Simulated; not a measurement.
# LaCuS2: how the settings move a single-point run

Question: which choices in the input matter for LaCuS2? The cell is built on a prototype (ordering on rocksalt) and needn't be the phase found in nature.

Computed with an electronic-structure code (reference: DFT, HSE06, plane waves, PAW, unless a step's input says otherwise).

1 further run of the same task is left out (for a known fault of the program). Runs told in other sessions of the task aren't counted.

### Step 1. The structure to begin with

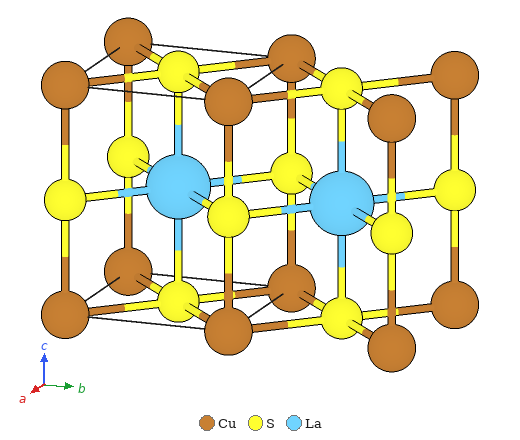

Start, viewed slightly off an axis; copper orange, sulfur yellow, lanthanum blue. 1×2×1 cells are drawn. Atoms on the faces are drawn again on the opposite ones.

As a file:

```
Cu S La
1.0
     4.05201    0.00000    0.00000
     0.00000    4.05201    0.00000
     0.00000    0.00000    5.51220
Cu S La
1 2 1
Cartesian
  0.0000 0.0000 0.0000
  0.0000 0.0000 2.7561
  2.0260 2.0260 0.0000
  2.0260 2.0260 2.7561
```

### Step 2. Baseline

Input file input.yaml:

```yaml
crystal:
  lattice:
    - [4.0520135792, 0.0, 0.0]
    - [0.0, 4.0520135792, 0.0]
    - [0.0, 0.0, 5.5122015137]
  atoms:
    - { symbol: Cu, position: [0.0, 0.0, 0.0] }
    - { symbol: S, position: [0.0, 0.0, 0.5] }
    - { symbol: La, position: [0.5, 0.5, 0.5] }
    - { symbol: S, position: [0.5, 0.5, 0.0] }
kpoints:
  mp_grid: { grid: [4, 4, 2] }
hamiltonian:
  xc: hse06
scf:
  occupations: { method: fermi_dirac, width: 0.02 }
  n_extra_bands: 5
output:
  forces: true
  stress: true
  eigenvalues: true
```

Run with:

```console
> dft run input.yaml --threads 4 --pin off --max-ram 3686MiB --backend cpu --events-out ev --progress --plain --runs-dir out
```

Standard output (excerpt; [...] marks lines left out):

```text
Warning: output.stress: scf.convergence.dr2_threshold = 1e-7 eV (the SCF's general default) is looser than the 4e-10 eV advised for a printed stress (1e-10 eV for each atom of the cell: 4). What an SCF threshold leaves in a stress goes as its square root, and in the free energy as the [...]
Warning: output.stress: scf.exx.energy_threshold = 1e-6 eV is looser than the 4e-8 eV advised for a stress under a hybrid functional (1e-8 eV for each atom of the cell: 4). Every SCF of the exchange loop can meet its threshold on dr2 while the loop round them stops early: no threshold on [...]
Warning: RAYON_NUM_THREADS=4 ignored (pool sized by the plan → 4); use --threads N
scf.n_extra_bands = 5 over 21 filled bands (N_el = 42.0): the run solves 26 bands
[...]
Pseudopotentials: kind: paw
Pseudopotential: Cu, paw, valence charge 19, recommended cutoff 420 eV (normal), Cu.paw
Pseudopotential: S, paw, valence charge 6, recommended cutoff 420 eV (normal), S.paw
Pseudopotential: La, paw, valence charge 11, recommended cutoff 420 eV (normal), La.paw
Functional definition: HSE06
[...]
Crystal: 4 atoms, lattice volume = 90.504 Å³
Basis set: ecut = 420 eV, 1803 PW (Γ), exchange–correlation on 60×60×80 points (8 copies of the dense FFT grid, shifted against one another)
Bands: 26, of which v1, the nominal top of the filled ones, is band 21 counted from 1 (20 counted from 0)
Symmetry: 16 space group operations
Space group: P4/mmm (ITA 123), of the structure as read, at distance tolerance 4.5e-5 Å
k-points: 12 of 32
[...]
SCF iter   1: F=—  HF=-14683.829684 eV  |F-HF|=—  |Δ(HF+E_count)|=         —  Δρ=6.62e-3  dr2=3.64e-2  ethr=1.77e-3  ⟨swp⟩=6.6  Hψ=1471  notcnv=0
[...]
Frozen-core exchange: fock
[...]
hybrid outer 1: dexx = +4.106e-2 eV, tail = 6.19e-2 eV
[...]
Frozen-core exchange: fock
[...]
SCF 3 stopped early in 3 iterations: F = -14688.995217 eV  dr2 = 6.17e-4
hybrid outer 2: dexx = +2.226e-3 eV, tail = 1.33e-3 eV, Δε = 1.23e-1 eV (about 3.24e-2 eV left of the loop's levels)
[...]
Frozen-core exchange: fock
[...]
hybrid outer 3: dexx = +1.408e-4 eV, tail = 3.33e-7 eV, Δε = 2.92e-2 eV (about 5.13e-4 eV left of the loop's levels)
[...]
Frozen-core exchange: fock
[...]
SCF iter   3: F=-14688.998100 eV  HF=-14688.998100 eV  |F-HF|=6.58e-10  |Δ(HF+E_count)|=   5.29e-9  Δρ=1.77e-6  dr2=1.45e-9  ethr=5.57e-11  ⟨swp⟩=4.9  Hψ=740  notcnv=0  defer=13
[...]
hybrid outer 4: dexx = +1.128e-8 eV, tail = 4.36e-9 eV, Δε = 3.99e-4 eV (about 5.54e-5 eV left of the loop's levels), ΔF = 2.37e-30 eV/Å (tail 8.52e-31)
hybrid SCF converged: 4 outer / 29 inner (+11 warm-up), last move |dexx| = 1.13e-8 eV, tail = 4.36e-9 eV
Stability not checked: this state was not tested for a lower state beside it, because the functional holds exact exchange (a hybrid, or Hartree-Fock), whose exchange loop this test does not read (fock_operator; see scf.lower_state_search)
Free energy (F): -14688.998100 eV
Frozen-core exchange: fock
[...]
E sigma→0 (E₀):  -14688.998075 eV
Entropy (-TS):   -0.000050 eV (-0.013 meV/atom)
Fermi energy:    8.707434 eV
[...]
--- Forces (eV/Å), atoms counted from 1 ---
  atom   1  Cu    -0.00000000     0.00000000     0.00000000
  atom   2  S     -0.00000000     0.00000000     0.00000000
  atom   3  La     0.00000000    -0.00000000     0.00000000
  atom   4  S      0.00000000     0.00000000     0.00000000
[...]
--- Stress (GPa, compression-positive) ---
        1.349748       0.000000       0.000000
        0.000000       1.349748       0.000000
        0.000000       0.000000       0.609260
  P = ⅓ Tr σ = 1.1029 GPa (11.029 kbar)
--- Band table (eV; the first three rows and the last of 12) ---
[... band rows left out ...]
[...]
```

It took 34 s on 4 threads of Arm Neoverse N1, shared host; peak memory 1.2 GiB.

### Step 3. Changed: mp_grid.grid [4, 4, 4], xc pbesol, accuracy low

Edit input.yaml of step 2 so:

```diff
@@ -11,5 +11,5 @@
 kpoints:
-  mp_grid: { grid: [4, 4, 2] }
+  mp_grid: { grid: [4, 4, 4] }
 hamiltonian:
-  xc: hse06
+  xc: pbesol
 scf:
@@ -21 +21,2 @@
   eigenvalues: true
+accuracy: low
```

Run with:

```console
> dft run input.yaml --threads 4 --pin off --max-ram 3686MiB --backend cpu --events-out ev --progress --plain --runs-dir out
```

Standard output (excerpt; [...] marks lines left out):

```text
Warning: RAYON_NUM_THREADS=4 ignored (pool sized by the plan → 4); use --threads N
scf.n_extra_bands = 5 over 21 filled bands (N_el = 42.0): the run solves 26 bands
[...]
[... 4 set-up lines as earlier in the session ...]
Functional definition: PBEsol
[...]
Crystal: 4 atoms, lattice volume = 90.504 Å³
Basis set: ecut = 420 eV, 1803 PW (Γ), exchange–correlation on 60×60×80 points (8 copies of the dense FFT grid, shifted against one another)
Bands: 26, of which v1, the nominal top of the filled ones, is band 21 counted from 1 (20 counted from 0)
[... 2 set-up lines as earlier in the session ...]
[...]
SCF iter   1: F=—  HF=-14524.283635 eV  |F-HF|=—  |Δ(HF+E_count)|=         —  Δρ=1.38e-2  dr2=1.52e-1  ethr=1.77e-3  ⟨swp⟩=5.7  Hψ=1857  notcnv=0
[...]
SCF iter   9: F=-14524.255875 eV  HF=-14524.255875 eV  |F-HF|=3.93e-9  |Δ(HF+E_count)|=   9.27e-9  Δρ=5.57e-6  dr2=3.98e-8  ethr=2.38e-10  ⟨swp⟩=7.6  Hψ=2024  notcnv=0
[...]
SCF converged after 9 iterations
Free energy (F): -14524.255875 eV
[...]
E sigma→0 (E₀):  -14524.254456 eV
Entropy (-TS):   -0.002838 eV (-0.709 meV/atom)
Fermi energy:    8.943283 eV
[...]
--- Forces (eV/Å), atoms counted from 1 ---
  atom   1  Cu    -0.00000000    -0.00000000     0.00000000
  atom   2  S      0.00000000    -0.00000000     0.00000000
  atom   3  La     0.00000000     0.00000000     0.00000000
  atom   4  S      0.00000000     0.00000000     0.00000000
[...]
--- Stress (GPa, compression-positive) ---
       -3.503041       0.000000       0.000000
        0.000000      -3.503041       0.000000
        0.000000       0.000000      -3.030855
  P = ⅓ Tr σ = -3.3456 GPa (-33.456 kbar)
--- Band table (eV; the first three rows and the last of 18) ---
[... band rows left out ...]
[...]
```

It took 2 s on 4 threads of Arm Neoverse N1, shared host; peak memory 0.43 GiB.

Total energies don't compare across a change of functional; the pressure goes from 1.1 to -3.3 GPa and the gap on the mesh closes (it was 0.26 eV). The k-point mesh and accuracy level changed too. Cost: 9 SCF cycles against 40, 2 s against 34 s.

### Step 4. Variant: exchange pbe, correlation pbe, coeff 0.3, omega 0.1

Edit input.yaml of step 2 so:

```diff
@@ -13,3 +13,3 @@
 hamiltonian:
-  xc: hse06
+  xc: { exchange: pbe, correlation: pbe, exx: { coeff: 0.3, omega: 0.1 } }
 scf:
```

Run with:

```console
> dft run input.yaml --threads 4 --pin off --max-ram 3686MiB --backend cpu --events-out ev --progress --plain --runs-dir out
```

Standard output (excerpt; [...] marks lines left out):

```text
Warning: output.stress: scf.convergence.dr2_threshold = 1e-7 eV (the SCF's general default) is looser than the 4e-10 eV advised for a printed stress (1e-10 eV for each atom of the cell: 4). What an SCF threshold leaves in a stress goes as its square root, and in the free energy as the [...]
Warning: output.stress: scf.exx.energy_threshold = 1e-6 eV is looser than the 4e-8 eV advised for a stress under a hybrid functional (1e-8 eV for each atom of the cell: 4). Every SCF of the exchange loop can meet its threshold on dr2 while the loop round them stops early: no threshold on [...]
Warning: RAYON_NUM_THREADS=4 ignored (pool sized by the plan → 4); use --threads N
scf.n_extra_bands = 5 over 21 filled bands (N_el = 42.0): the run solves 26 bands
[...]
[... 4 set-up lines as earlier in the session ...]
Functional definition: unnamed
[...]
Crystal: 4 atoms, lattice volume = 90.504 Å³
[...]
Frozen-core exchange: fock
[...]
SCF iter   2: F=-14690.218194 eV  HF=-14690.218194 eV  |F-HF|=1.07e-9  |Δ(HF+E_count)|=   2.10e-9  Δρ=1.67e-6  dr2=1.66e-9  ethr=1.51e-11  ⟨swp⟩=5.7  Hψ=889  notcnv=0  defer=14
[...]
hybrid outer 4: dexx = +5.561e-9 eV, tail = 5.40e-9 eV, Δε = 1.40e-4 eV (about 4.16e-5 eV left of the loop's levels), ΔF = 3.94e-30 eV/Å (tail inf)
hybrid SCF converged: 4 outer / 28 inner (+11 warm-up), last move |dexx| = 5.56e-9 eV, tail = 5.40e-9 eV
Stability not checked: this state was not tested for a lower state beside it, because the functional holds exact exchange (a hybrid, or Hartree-Fock), whose exchange loop this test does not read (fock_operator; see scf.lower_state_search)
Free energy (F): -14690.218194 eV
Frozen-core exchange: fock
[...]
E sigma→0 (E₀):  -14690.218194 eV
Fermi energy:    8.628339 eV
[...]
--- Forces (eV/Å), atoms counted from 1 ---
  atom   1  Cu     0.00000000     0.00000000     0.00000000
  atom   2  S     -0.00000000     0.00000000     0.00000000
  atom   3  La     0.00000000     0.00000000     0.00000000
  atom   4  S      0.00000000    -0.00000000     0.00000000
[...]
--- Stress (GPa, compression-positive) ---
        1.254884       0.000000       0.000000
        0.000000       1.254884       0.000000
        0.000000       0.000000       0.619597
  P = ⅓ Tr σ = 1.0431 GPa (10.431 kbar)
--- Band table (eV; the first three rows and the last of 12) ---
[... band rows left out ...]
[...]
```

Run time: 35 s. Hardware: 4 threads of Arm Neoverse N1, shared host; peak memory 1.2 GiB.

After a change of functional the difference of the totals has no physical meaning; the gap on the mesh goes from 0.26 to 0.84 eV.

### Step 5. Changing settings: exchange pbe, correlation pbe, coeff 0.5, omega 0.5

Edit input.yaml of step 2 so:

```diff
@@ -13,3 +13,3 @@
 hamiltonian:
-  xc: hse06
+  xc: { exchange: pbe, correlation: pbe, exx: { coeff: 0.5, omega: 0.5 } }
 scf:
```

Run with:

```console
> dft run input.yaml --threads 4 --pin off --max-ram 3686MiB --backend cpu --events-out ev --progress --plain --runs-dir out
```

Standard output (excerpt; [...] marks lines left out):

```text
Warning: output.stress: scf.convergence.dr2_threshold = 1e-7 eV (the SCF's general default) is looser than the 4e-10 eV advised for a printed stress (1e-10 eV for each atom of the cell: 4). What an SCF threshold leaves in a stress goes as its square root, and in the free energy as the [...]
Warning: output.stress: scf.exx.energy_threshold = 1e-6 eV is looser than the 4e-8 eV advised for a stress under a hybrid functional (1e-8 eV for each atom of the cell: 4). Every SCF of the exchange loop can meet its threshold on dr2 while the loop round them stops early: no threshold on [...]
Warning: RAYON_NUM_THREADS=4 ignored (pool sized by the plan → 4); use --threads N
scf.n_extra_bands = 5 over 21 filled bands (N_el = 42.0): the run solves 26 bands
[...]
[... 5 set-up lines as earlier in the session ...]
[...]
Crystal: 4 atoms, lattice volume = 90.504 Å³
[...]
hybrid outer 3: dexx = +1.274e-7 eV, tail = 2.81e-8 eV, Δε = 1.62e-3 eV (about 2.44e-4 eV left of the loop's levels), ΔF = 1.77e-30 eV/Å (tail 1.20e-30)
hybrid SCF converged: 3 outer / 17 inner (+11 warm-up), last move |dexx| = 1.27e-7 eV, tail = 2.81e-8 eV
Stability not checked: this state was not tested for a lower state beside it, because the functional holds exact exchange (a hybrid, or Hartree-Fock), whose exchange loop this test does not read (fock_operator; see scf.lower_state_search)
Free energy (F): -14693.826566 eV
Frozen-core exchange: fock
[...]
E sigma→0 (E₀):  -14693.826540 eV
Entropy (-TS):   -0.000052 eV (-0.013 meV/atom)
Fermi energy:    8.508389 eV
[...]
--- Forces (eV/Å), atoms counted from 1 ---
  atom   1  Cu     0.00000000     0.00000000     0.00000000
  atom   2  S      0.00000000     0.00000000     0.00000000
  atom   3  La     0.00000000     0.00000000     0.00000000
  atom   4  S      0.00000000     0.00000000     0.00000000
[...]
--- Stress (GPa, compression-positive) ---
        1.780353       0.000000       0.000000
        0.000000       1.780353       0.000000
        0.000000       0.000000       1.596813
  P = ⅓ Tr σ = 1.7192 GPa (17.192 kbar)
--- Band table (eV; the first three rows and the last of 12) ---
[... band rows left out ...]
[...]
```

It took 33 s on 4 threads of Arm Neoverse N1, shared host; peak memory 1.2 GiB.

After a change of functional the difference of the totals has no physical meaning; the pressure goes from 1.1 to 1.7 GPa. At this fixed cell a higher pressure means that this functional prefers a larger volume than the reference.

### Step 6. Comparison

| run | ending | energy change | pressure (GPa) | gap (eV) | force (eV/Å) | cycles | time |
| --- | --- | --- | --- | --- | --- | --- | --- |
| reference | converged | - | 1.1 | 0.26 | 0.00 | 40 | 34 s |
| 1: mp_grid.grid [4, 4, 4], xc pbesol, accuracy low | converged | not comparable | -3.3 | 0.00 | 0.00 | 9 | 2 s |
| 2: exchange pbe, correlation pbe, coeff 0.3, omega 0.1 | converged | not comparable | 1.0 | 0.84 | 0.00 | 39 | 35 s |
| 3: exchange pbe, correlation pbe, coeff 0.5, omega 0.5 | converged | not comparable | 1.7 | 0.26 | 0.00 | 28 | 33 s |

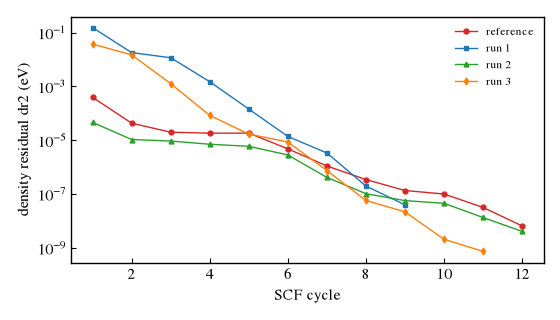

Residual by cycle in the longest SCF loop of each run; runs are numbered as in the table.

What this shows: Of the variants the dearest is «exchange pbe, correlation pbe, coeff 0.3, omega 0.1» (35 s), the cheapest «mp_grid.grid [4, 4, 4], xc pbesol, accuracy low» (2 s), on a shared host. The gap of the reference lacks spin-orbit coupling, though the cell holds La.
